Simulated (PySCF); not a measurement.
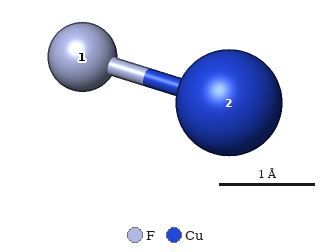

**Figure 1.** The structure as given in the input (ball-and-stick view, seen at a tilt; atoms are numbered from 1 in the order of the input). Sticks mark near contacts. Bond lengths as drawn: Cu–F 1.76 Å.

Run report: CuF (charge +1), single-point calculation

- system: CuF, charge +1, multiplicity 2
- method: r2SCAN/def2-TZVPP, UKS (PySCF 2.14.0)

The run did not end well. The geometry is that of the parent species in another charge or spin state. The geometry comes from this level: PBE0-D4/def2-TZVP.

## Input file (input.py)
```python
from pyscf import gto, dft

mol = gto.Mole()
mol.atom = 'geometry.xyz'
mol.charge = 1
mol.max_memory = 1860
mol.basis = 'def2-tzvpp'
mol.spin = 1
mol.verbose = 3
mol.build()

ks = dft.UKS(mol)
ks.xc = 'r2scan'
ks.grids.level = 5
ks.conv_tol = 1e-10
ks.kernel()
if not ks.converged:
    ks = ks.newton().run(ks.mo_coeff, ks.mo_occ)

energy = ks.e_tot
print('E(%s) = %.9f' % ('R2SCAN', energy))
```

## File geometry.xyz
```
2

F      0.751010    -0.268940     0.377080
Cu    -0.751010     0.268940    -0.377080
```

Command:
```bash
OMP_NUM_THREADS=1 python input.py
```

## The program's output
```
WARN: HOMO -0.0196063281671855 >= LUMO -0.0196063281671791

SCF not converged.
SCF energy = -1739.96946241754 after 50 cycles  <S^2> = 0.75277386  2S+1 = 2.0027719
```

## Outcome

- outcome: stopped at the time limit
- basis functions: 95
- hardware: 1 thread of Arm Neoverse V2, 24 GiB of memory available, shared host
- wall time: 5.7 min
- peak memory: 0.69 GiB

## What went wrong

The run was cut off by its time limit, so the output is incomplete.
